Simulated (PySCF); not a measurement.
Geometry relaxation of C₃H₉OSi

- system: C₃H₉OSi, multiplicity 2
- method: PBE0-D3(BJ)/def2-SVP geometry optimisation, gas phase (PySCF 2.14.0)

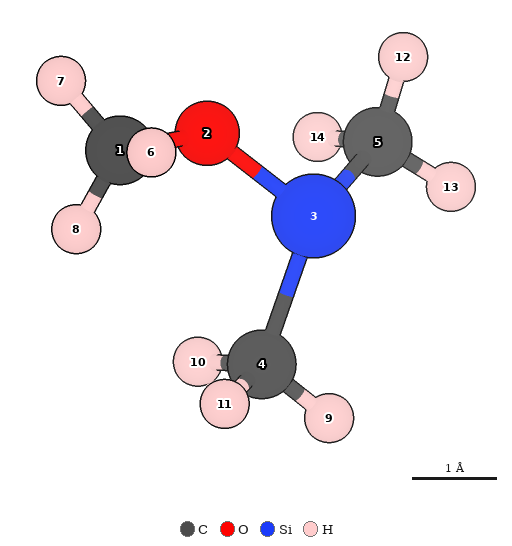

**Figure 1.** The input geometry (ball-and-stick view, seen at a tilt; atoms are numbered from 1 in the order of the input).

The input
```
{"job": {"xc": "PBE0", "basis": "def2-SVP", "d3": "d3bj", "grid": 1, "kind": "geom"}, "charge": 0, "multiplicity": 2}
C      2.221296     0.165098     0.429071
O      1.015529    -0.520498     0.495389
Si    -0.518393     0.062218     0.371735
C     -0.689381     1.168455    -1.179239
C     -1.535106    -1.538036     0.283739
H      2.328676     0.846078     1.278476
H      3.029425    -0.567593     0.456111
H      2.297177     0.746875    -0.493786
H     -1.716482     1.475681    -1.343587
H     -0.358636     0.624223    -2.064157
H     -0.085689     2.068677    -1.100195
H     -1.382877    -2.154144     1.163123
H     -2.593411    -1.313287     0.208409
H     -1.251103    -2.124494    -0.587793
```

The first line tells a small driver script what to run in PySCF; the rest is the geometry in Å.

Run as:
```bash
OMP_NUM_THREADS=1 python <driver script> task.json out
```

Output
```
step   0  E = -483.86957481  max force = 0.017835
step   1  E = -483.87221100  max force = 0.004742
step   2  E = -483.87244541  max force = 0.002118
step   3  E = -483.87247763  max force = 0.000719
step   4  E = -483.87248696  max force = 0.000265
optimisation converged
```

Trajectory as extended XYZ (Å, eV, eV/Å), 5 frames, from step=0 to step=4
```
14
Properties=species:S:1:pos:R:3:forces:R:3 step=0 energy=-13166.76178
C     2.2213    0.1651    0.4291   -0.3329  -0.1138   0.0662
O     1.0155   -0.5205    0.4954    0.5550  -0.4342   0.0555
Si   -0.5184    0.0622    0.3717   -0.9171   0.0196  -0.2717
C    -0.6894    1.1685   -1.1792    0.1601  -0.5712   0.5569
C    -1.5351   -1.5380    0.2837    0.1904   0.7963  -0.0977
H     2.3287    0.8461    1.2785    0.1957   0.2638   0.2661
H     3.0294   -0.5676    0.4561    0.3464  -0.1102  -0.0016
H     2.2972    0.7469   -0.4938    0.1784   0.2384  -0.3260
H    -1.7165    1.4757   -1.3436   -0.5679   0.1325   0.0010
H    -0.3586    0.6242   -2.0642    0.1522  -0.2795  -0.3694
H    -0.0857    2.0687   -1.1002    0.2814   0.4034   0.1009
H    -1.3829   -2.1541    1.1631    0.1485  -0.2280   0.4832
H    -2.5934   -1.3133    0.2084   -0.5923   0.0966  -0.0329
H    -1.2511   -2.1245   -0.5878    0.2022  -0.2137  -0.4305
14
Properties=species:S:1:pos:R:3:forces:R:3 step=1 energy=-13166.83352
C     2.2580    0.1712    0.4584    0.0474   0.0164  -0.0104
O     1.0736   -0.5625    0.5204   -0.2439  -0.0706  -0.0055
Si   -0.4918    0.0374    0.3758    0.0244   0.0750  -0.1276
C    -0.6402    1.0733   -1.1967    0.0456   0.1145  -0.0029
C    -1.6364   -1.4483    0.2715    0.1745  -0.1764   0.0933
H     2.3659    0.8660    1.3126   -0.0182  -0.0108  -0.0149
H     3.1097   -0.5284    0.4862   -0.0257   0.0311   0.0007
H     2.3417    0.7643   -0.4728   -0.0087  -0.0108   0.0226
H    -1.6860    1.3816   -1.3601    0.0274  -0.0300   0.0335
H    -0.3110    0.4964   -2.0796   -0.0094  -0.0204   0.0440
H    -0.0312    1.9902   -1.1444   -0.0143  -0.0221  -0.0203
H    -1.5160   -2.0889    1.1597   -0.0309  -0.0051  -0.0425
H    -2.6951   -1.1566    0.1991    0.0430   0.0889   0.0051
H    -1.3796   -2.0513   -0.6177   -0.0114   0.0203   0.0251
14
Properties=species:S:1:pos:R:3:forces:R:3 step=2 energy=-13166.83990
C     2.2335    0.1855    0.4563    0.0205   0.0034  -0.0107
O     1.0540   -0.5597    0.5050   -0.0292   0.0308   0.0067
Si   -0.5055    0.0473    0.3553    0.1089  -0.0238   0.0427
C    -0.6426    1.0807   -1.2170   -0.0491   0.0126  -0.0534
C    -1.6029   -1.4724    0.2954   -0.0626  -0.0247  -0.0573
H     2.3252    0.8811    1.3118   -0.0155  -0.0111  -0.0122
H     3.0925   -0.5039    0.4921   -0.0196   0.0103   0.0034
H     2.3213    0.7804   -0.4734   -0.0079  -0.0109   0.0208
H    -1.6882    1.3914   -1.3778    0.0402  -0.0097   0.0050
H    -0.3188    0.4918   -2.0944   -0.0148   0.0107   0.0346
H    -0.0275    1.9934   -1.1707   -0.0151  -0.0310   0.0066
H    -1.4676   -2.0979    1.1911    0.0102   0.0372  -0.0180
H    -2.6663   -1.1911    0.2260    0.0464  -0.0098   0.0031
H    -1.3447   -2.0818   -0.5889   -0.0124   0.0161   0.0285
14
Properties=species:S:1:pos:R:3:forces:R:3 step=3 energy=-13166.84077
C     2.2385    0.1915    0.4658    0.0002  -0.0002  -0.0024
O     1.0622   -0.5595    0.5063    0.0277   0.0117  -0.0091
Si   -0.4960    0.0428    0.3589   -0.0370  -0.0258  -0.0103
C    -0.6573    1.0787   -1.2102    0.0282   0.0069   0.0038
C    -1.5926   -1.4770    0.2764   -0.0135   0.0102   0.0166
H     2.3180    0.8883    1.3206   -0.0039   0.0025   0.0036
H     3.0996   -0.4934    0.5094    0.0034  -0.0015   0.0036
H     2.3287    0.7852   -0.4634    0.0012   0.0017  -0.0005
H    -1.7042    1.3861   -1.3577   -0.0052  -0.0020   0.0084
H    -0.3436    0.4884   -2.0888   -0.0030  -0.0033  -0.0018
H    -0.0432    1.9911   -1.1718    0.0013   0.0043  -0.0073
H    -1.4610   -2.1067    1.1685   -0.0012  -0.0028   0.0027
H    -2.6534   -1.1918    0.2061   -0.0025  -0.0035  -0.0007
H    -1.3324   -2.0797   -0.6101    0.0044   0.0017  -0.0067
14
Properties=species:S:1:pos:R:3:forces:R:3 step=4 energy=-13166.84103
C     2.2377    0.1973    0.4710   -0.0042  -0.0035  -0.0014
O     1.0646   -0.5592    0.5035    0.0057  -0.0061  -0.0026
Si   -0.4952    0.0395    0.3544   -0.0136   0.0066  -0.0042
C    -0.6515    1.0724   -1.2171    0.0026  -0.0052   0.0106
C    -1.5970   -1.4767    0.2778    0.0131   0.0032   0.0022
H     2.3072    0.8951    1.3257   -0.0011   0.0041   0.0043
H     3.1015   -0.4837    0.5218    0.0047  -0.0006   0.0030
H     2.3318    0.7905   -0.4580    0.0026   0.0031  -0.0028
H    -1.6977    1.3833   -1.3629   -0.0060   0.0034   0.0002
H    -0.3424    0.4781   -2.0945   -0.0002  -0.0042  -0.0061
H    -0.0339    1.9825   -1.1826    0.0054   0.0057  -0.0025
H    -1.4659   -2.1047    1.1710   -0.0011  -0.0047   0.0047
H    -2.6568   -1.1888    0.2078   -0.0081   0.0030  -0.0004
H    -1.3391   -2.0814   -0.6080    0.0000  -0.0049  -0.0049
```

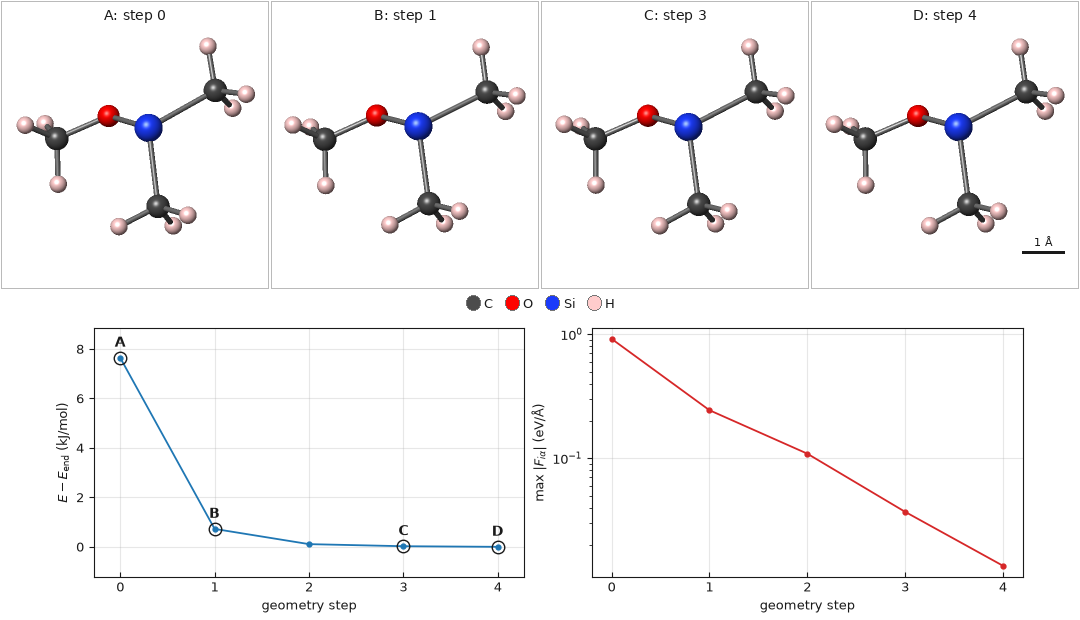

**Figure 2.** Frames of the relaxation (ball-and-stick view, seen at a tilt) above the curves, on which the letters mark them (steps are counted from 0).

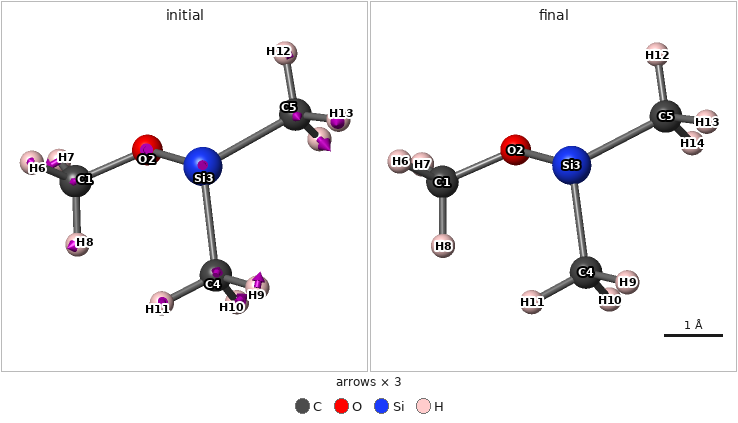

**Figure 3.** Before (left) and after (right) the relaxation, at one scale (ball-and-stick view, seen at a tilt). The pink arrows give the displacements, magnified 3 times. The largest move after the best rigid fit is that of H7, 0.12 Å. By element the largest moves are H 0.12 Å, O 0.09 Å, C 0.07 Å, Si 0.06 Å. Among the contacts that change: O2–Si3 1.646 → 1.677 Å, Si3–C4 1.913 → 1.887 Å, Si3–C5 1.898 → 1.876 Å, C4–H9 1.085 → 1.101 Å. Among the angles that change: O2–Si3–C5 101.8° → 105.2°, C1–O2–Si3 129.1° → 125.9°, C4–Si3–C5 113.7° → 111.1°. Over 4 geometry steps the energy falls by 7.65 kJ/mol. The largest force component goes from 0.92 to 0.014 eV/Å. (Atoms are counted from 1 in the order of the input.)

Results in brief

- outcome: converged
- total energy: −483.872487 hartree
- ⟨S²⟩: 0.751
- dipole moment: 0.98 D
- point group: C1
- hardware: 1 CPU thread, shared host
- wall time: 40 s
- peak memory: 0.5 GiB

Hardware: one thread of Arm Neoverse V2. The machine was shared with other jobs.
